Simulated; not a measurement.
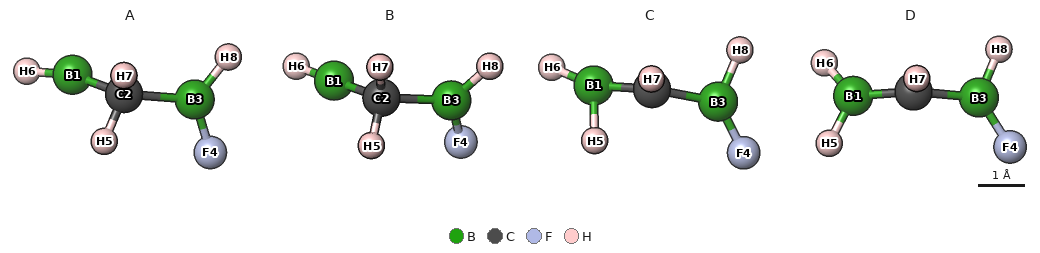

4 geometries from one relaxation of CH4B2F (charge +1), in shuffled order. Style: ball-and-stick. Shown at a tilt.

Level of theory: RKS PBE0-D4/def2-TZVP. Settings: force threshold 0.005 eV/Å; at most 200 steps.

Put them in the order of the run, from the start to the converged end.

Answer. D, C, A, B. They are steps 0, 7, 11, 29, at +1.555 eV, +1.223 eV, +0.118 eV relative to the last. The energy falls by 1.555 eV in 26 accepted moves (29 points after the start). Largest force component: 0.84 eV/Å at the start, 0.0031 eV/Å at the end. The line search rejected the trial steps at points 13, 20, 22 of the run. The largest move after the best rigid fit is that of H5, 1.55 Å. Largest moves by element: H 1.55 Å, F 0.98 Å, B 0.44 Å, C 0.30 Å. Among the contacts that change: C2–H5 2.189 → 1.109 Å, B1–H5 1.176 → 2.051 Å, C2–B3 1.549 → 1.641 Å, B3–F4 1.279 → 1.294 Å. New bonds form: C2–H5 (2.19 → 1.11 Å). Bonds break: B1–H5 (1.18 → 2.05 Å). Bond angles that change, for instance: C2–B1–H6 133.4° → 178.6°, B1–C2–B3 131.6° → 115.5°, C2–B3–F4 127.0° → 115.8°.

A run of the PBE0-D4/def2-TZVP relaxation behind this (8 atoms in its input) needed 77 s of wall time on 2 threads of Arm Neoverse V1. Launch command: `dft run in.yaml --threads 2 --pin off --events-out ev --progress --plain --max-ram 4352MiB`. The host was shared with other jobs. The program was a development build.
